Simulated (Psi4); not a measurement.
**Single-point calculation, with input and output: VNH3ClO2**

- system: VNH3ClO2, SMILES [NH2][V](=[O])([OH])[Cl]
- method: B3LYP/aug-cc-pVDZ, RKS (Psi4 1.11)

The run did not end well. The geometry comes from this level: PBE0-D4/def2-TZVP.

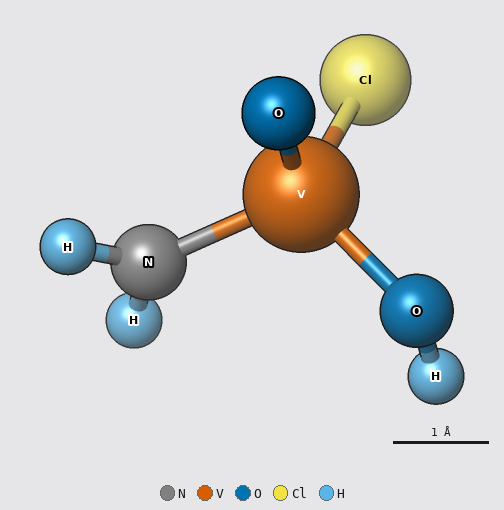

The structure as given in the input (ball-and-stick view, seen on its broad side). Sticks mark near contacts. Bond lengths as drawn: Cl–V 2.17 Å, H–N 1.01 Å, H–O 0.96 Å, N–V 1.81 Å and O–V 1.55 to 1.77 Å.

The input (job.in)
```
memory 1600 mb

molecule m {
  0 1
  N     -0.707100     1.066000     0.159200
  V      0.602700    -0.176200     0.064800
  O      1.578700     0.156800     1.218100
  O     -0.002000    -1.818900     0.291700
  Cl     1.554100    -0.027300    -1.884800
  H     -1.493500     1.099600    -0.475500
  H     -0.739900     1.806800     0.843600
  H     -0.700800    -2.164000    -0.272900
  units angstrom
  symmetry c1
}

set basis aug-cc-pVDZ
set reference rks
set scf_type df
set soscf true

energy("b3lyp")
```

Run on 1 thread of Intel Xeon @ 2.50GHz (Skylake/Cascade Lake), 16 GiB of memory available, shared host.

Command:
```bash
psi4 -i job.in -o job.out -n 1
```

Output
```
Psi4 1.11 release

   => Loading Basis Set <=

    Name: AUG-CC-PVDZ
    Role: ORBITAL
    Keyword: BASIS

         ---------------------------------------------------------
                                   SCF
                              RKS Reference
                        1 Threads,   1525 MiB Core
         ---------------------------------------------------------

  ==> Geometry <==

    Molecular point group: c1
    Full point group: C1

    Geometry (in Angstrom), charge = 0, multiplicity = 1:

       Center              X                  Y                   Z               Mass
    ------------   -----------------  -----------------  -----------------  -----------------
         N           -1.429030268036     1.220456101045     0.426998014800    14.003074004430
         V           -0.119230268036    -0.021743898955     0.332598014800    50.943957040000
         O            0.856769731964     0.311256101045     1.485898014800    15.994914619570
         O           -0.723930268036    -1.664443898955     0.559498014800    15.994914619570
         CL           0.832169731964     0.127156101045    -1.617001985200    34.968852682000
         H           -2.215430268036     1.254056101045    -0.207701985200     1.007825032230
         H           -1.461830268036     1.961256101045     1.111398014800     1.007825032230
         H           -1.422730268036    -2.009543898955    -0.005101985200     1.007825032230

  Running in c1 symmetry.

  Rotational constants: A =      0.12489  B =      0.07527  C =      0.06943 [cm^-1]
  Rotational constants: A =   3743.95989  B =   2256.61126  C =   2081.41959 [MHz]
  Nuclear repulsion =  400.720657121976274

  Charge       = 0
  Multiplicity = 1
  Electrons    = 66
  Nalpha       = 33
  Nbeta        = 33

  ==> Algorithm <==

  SCF Algorithm Type is DF.
  DIIS enabled.
  MOM disabled.
  Fractional occupation disabled.
  Guess Type is SAD.
  Energy threshold   = 1.00e-06
  Density threshold  = 1.00e-06
  Integral threshold = 1.00e-12

  ==> Primary Basis <==

  Basis Set: AUG-CC-PVDZ
    Blend: AUG-CC-PVDZ
    Number of shells: 72
    Number of basis functions: 182
    Number of Cartesian functions: 200
    Spherical Harmonics?: true
    Max angular momentum: 3

  ==> DFT Potential <==

   => LibXC <=

    Version 7.1.2

   => Composite Functional: B3LYP <=

    B3LYP Hyb-GGA Exchange-Correlation Functional

    Deriv               =              1
    GGA                 =           TRUE
    Meta                =          FALSE

    Exchange Hybrid     =           TRUE
    MP2 Hybrid          =          FALSE

   => Exchange Functionals <=

    0.0800   Slater exchange
    0.7200         Becke 88

   => Exact (HF) Exchange <=

    0.2000               HF

   => Correlation Functionals <=

    0.1900   Vosko, Wilk & Nusair (VWN5_RPA)
    0.8100   Lee, Yang & Parr

   => LibXC Density Thresholds  <==

    XC_HYB_GGA_XC_B3LYP:  1.00E-15

   => Molecular Quadrature <=

    Radial Scheme          =       TREUTLER
    Pruning Scheme         =           NONE
    Nuclear Scheme         =       TREUTLER

    Blocking Scheme        =         OCTREE
    BS radius alpha        =              1
    Pruning alpha          =              1
    Radial Points          =             75
    Spherical Points       =            302
    Total Points           =         174506
    Total Blocks           =           1387
    Max Points             =            256
    Max Functions          =            182
    Weights Tolerance      =       1.00E-15

   => Loading Basis Set <=

    Name: (AUG-CC-PVDZ AUX)
    Role: JKFIT
    Keyword: DF_BASIS_SCF

  ==> Integral Setup <==

  DFHelper Memory: AOs need 0.198 GiB; user supplied 0.297 GiB.
  SCF_SUBTYPE=INCORE selected. In-core MEM_DF algorithm will be used.
  Using in-core AOs.

  ==> MemDFJK: Density-Fitted J/K Matrices <==

    J tasked:                   Yes
    K tasked:                   Yes
    wK tasked:                   No
    Memory [MiB]:               304
    Algorithm:                 Core
    Schwarz Cutoff:           1E-12
    Mask sparsity (%):       0.0000
    Fitting Condition:        1E-10

   => Auxiliary Basis Set <=

  Basis Set: (AUG-CC-PVDZ AUX)
    Blend: AUG-CC-PVDZ-JKFIT + DEF2-UNIVERSAL-JKFIT
    Number of shells: 218
    Number of basis functions: 746
    Number of Cartesian functions: 935
    Spherical Harmonics?: true
    Max angular momentum: 6

  Cached 100.0% of DFT collocation blocks in 0.820 [GiB].

  Minimum eigenvalue in the overlap matrix is 5.8114895157E-05.
  Reciprocal condition number of the overlap matrix is 5.8994733728E-06.
    Using symmetric orthogonalization.

  ==> Pre-Iterations <==

  SCF Guess: Superposition of Atomic Densities via on-the-fly atomic UHF (no occupation information).

   -------------------------
    Irrep   Nso     Nmo
   -------------------------
     A        182     182
   -------------------------
    Total     182     182
   -------------------------

  ==> Iterations <==

                           Total Energy        Delta E     RMS |[F,P]|

   @DF-RKS iter SAD: -1610.35362909011155   -1.61035e+03   0.00000e+00
   @DF-RKS iter   1: -1610.29710647976412    5.65226e-02   9.01658e-03 ADIIS/DIIS
   @DF-RKS iter   2: -1593.68325534073119    1.66139e+01   2.63789e-02 ADIIS/DIIS
   @DF-RKS iter   3: -1611.03022000181068   -1.73470e+01   5.39609e-03 ADIIS/DIIS
   @DF-RKS iter   4: -1610.90554922318756    1.24671e-01   6.35350e-03 SOKS, nmicro=5
Did not take a SOSCF step, using normal convergence methods
   @DF-RKS iter   5: -1609.34921280247158    1.55634e+00   1.34486e-02 ADIIS/DIIS
   @DF-RKS iter   6: -1611.04020939600423   -1.69100e+00   5.62730e-03 ADIIS/DIIS
   @DF-RKS iter   7: -1611.45564613341298   -4.15437e-01   1.44252e-03 SOKS, nmicro=5
   @DF-RKS iter   8: -1611.47866411615905   -2.30180e-02   6.85471e-05 SOKS, nmicro=5
```

What the run reported

| quantity | value |
| --- | --- |
| outcome | stopped at the time limit |
| wall time | 91 s |
| peak memory | 1.7 GiB |

What went wrong

The run was cut off by its time limit, so the output is incomplete.
